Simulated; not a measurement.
**C2HK2O (doublet): density, localisation and related maps**

The calculation's input:

```
crystal:
  periodic: [false, false, false]
  atoms:
    - {symbol: C, position_ang: [-2.868935, 1.234148, 0.460559]}
    - {symbol: C, position_ang: [-1.629357, 1.460592, 0.337370]}
    - {symbol: K, position_ang: [-1.206940, -1.104139, -0.645383]}
    - {symbol: K, position_ang: [-1.146412, 0.495377, 2.898108]}
    - {symbol: O, position_ang: [-0.402717, 1.348527, 0.367180]}
    - {symbol: H, position_ang: [-3.844502, 1.664123, 0.282924]}
basis:
  gaussian: {orbitals: def2-TZVPD}
total_charge: 0
magnetization: {spin_polarized: true, initial_magnetization: 1}
hamiltonian: {xc: pbe0}
output: {forces: true, orbitals: {seedname: orbitals}}
```

Run with:

```sh
dft run input.yaml --threads 2 --pin off --max-ram 4350MiB --events-out events.jsonl --progress --plain --runs-dir runs
```

Geometry: r2SCAN-D4/def2-SVP.

Computed with isolated molecule in a Gaussian basis; Kohn-Sham density functional theory, functional PBE0.

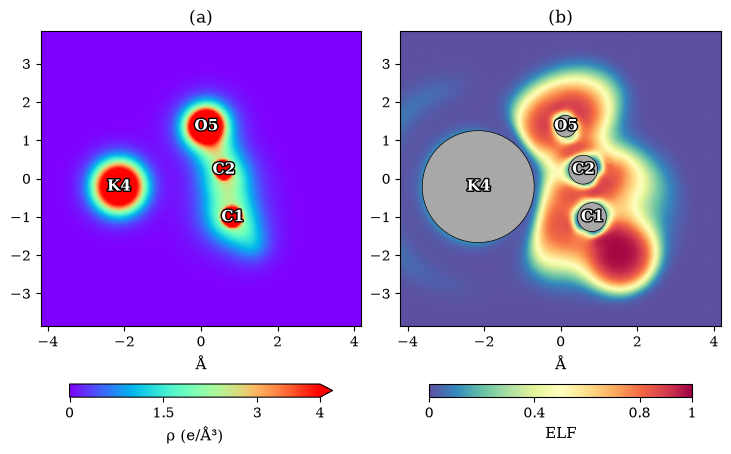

Figure 1. (a) total electron density; (b) electron localisation function on the plane of atoms C1, K4 and O5. Grey discs cover the atomic cores in the ELF map.

Q: Describe what can be read from this map.

A: The section cuts through C, K and O sites.
C–O (1.23 Å): ρ is about 3.1 e/Å³ halfway; the ELF peaks at about 0.85 between the atoms, as expected for a short, strongly polar bond.
C–C (1.27 Å): the density is about 2.4 e/Å³ at the midpoint; the ELF peaks at about 0.85 between the atoms (a short, multiple covalent bond).
K–O (2.77 Å): ρ is about 0.11 e/Å³ halfway; the ELF is about 0.05 at the midpoint; an ionic contact with no shared pair.
C–K (2.78 Å): ρ is about 0.11 e/Å³ halfway; the ELF is about 0.05 at the midpoint.
C–K (3.07 Å): ρ is about 0.1 e/Å³ halfway; the ELF peaks at about 0.80 in the valence shell of C, 0.8 Å from its nucleus, and is about 0.10 at the midpoint.

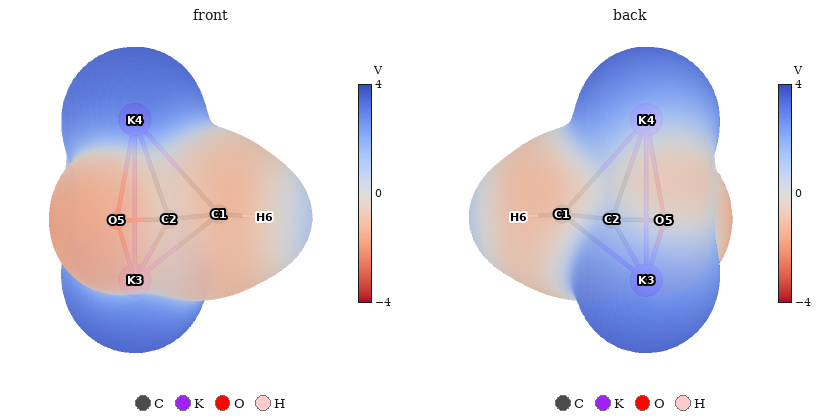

Figure 2. The electrostatic potential painted on the density surface at 0.002 e/bohr³, seen from the front and from behind; red is negative and blue positive.

Q: Where is the surface potential most negative and most positive?

A: The most negative region (about −1.7 V, or −39 kcal/mol for a unit charge) lies over O5, the most positive (about +3.3 V, or +76 kcal/mol for a unit charge) over K3 and K4. O5 is a likely acceptor of a hydrogen bond.

Q: What dipole moment does the calculation give?

A: Its dipole moment is 0.38 D.

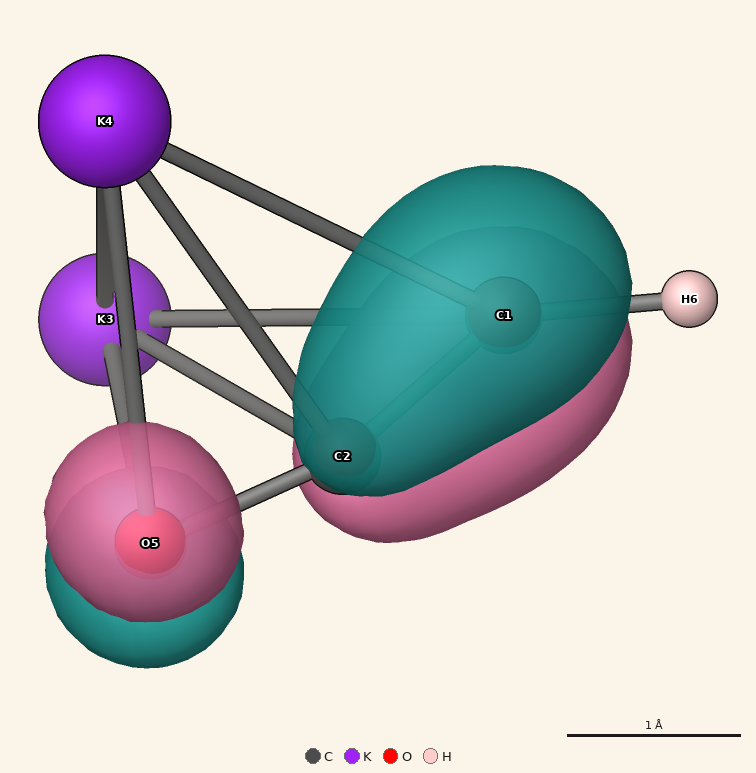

Figure 3. One frontier orbital at ±0.2 Å⁻³ᐟ² (teal and pink are the two phases), seen from one side.

Q: Which orbital is it: HOMO (β) or LUMO (β)?

A: The HOMO (β), at −5.90 eV. It lies mainly on C1 (about 45 %), O5 (about 25 %) and C2 (about 20 %).

Time and hardware: the run behind this (6 atoms in its input) took 21 s on 2 threads of Arm Neoverse V1. The host was shared with other jobs. The program was a development build.
